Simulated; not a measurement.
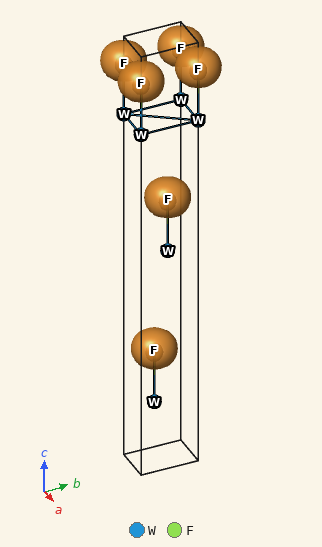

The picture shows: WF. Isosurface of the ELF at 0.7 (orange), seen slightly off an axis. Only the valence region is drawn (cores and ρ < 0.01 e/Å³ removed). Sticks mark near contacts.

Space group R3m; a generated structure, not necessarily the stable one; not relaxed (largest force 0.4 eV/Å); computed pressure about −5 GPa in this cell.

Theory: Kohn-Sham DFT of a periodic cell, HSE06 form with a typed share of exact exchange, built-in PAW.

Core electrons are frozen (PAW), and the valence fields are smoothed inside the atomic spheres.

```
W F
1.0
     2.73178    0.00000    0.00000
    -1.36589    2.36579    0.00000
     0.00000    0.00001   15.20880
W F
3 3
Cartesian
  1.3659 0.7886 2.2425
  0.0000 1.5772 7.3122
  0.0000 0.0000 12.3818
  1.3659 0.7886 4.1132
  0.0000 1.5772 9.1829
  0.0000 0.0000 14.2525
```

Q: Describe the localisation domains.

A: The surface consists of three regions wrapped around F (the valence shell of each), counted in one cell of 6 atoms. Any copies at cell faces, edges or corners count once.

Values along some short contacts:
W–F (1.87 Å): the ELF peaks at about 0.75 in the valence shell of F, 0.5 Å from its nucleus, and drops to about 0.20 between the two atoms: no localised pair shows between them. W–W (2.73 Å): the ELF is about 0.35 at the midpoint.

A run of the calculation behind this (2 atoms in its input) took 21 s on 2 threads of Arm Neoverse V2, with a peak memory of 1.2 GiB. Command: `dft run input.yaml --threads 2 --pin off --max-ram 5632MiB --backend cpu --events-out ev --progress --plain --runs-dir out`. The host was shared, and the program was a development build.
